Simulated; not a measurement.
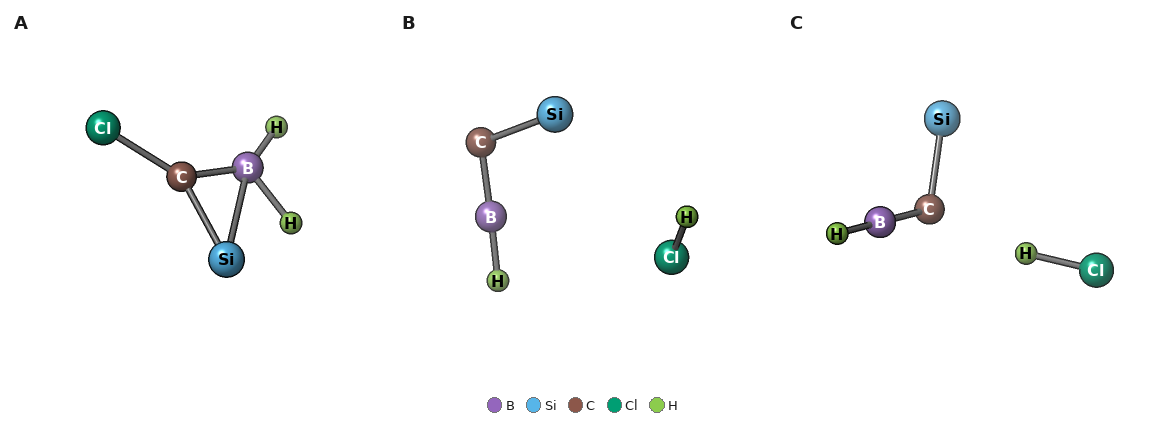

3 stationary structures of one formula. Geometries: PBE-D4/def2-SVP. Electronic energies: PBE-D4/def2-SVP, without zero-point energy. No frequency run is at hand to confirm each as a minimum.

> Which structure is the most stable?

A is lowest (Cs); C lies 1.252 eV above it (C1), B lies 1.350 eV above it (C1).

Timing: 3 timed runs behind this (inputs of 6 atoms) took 14 s to 1.9 min of wall time each, on 2 threads of Intel Xeon Platinum 8175M. The hosts were shared with other jobs. The program was a development build.
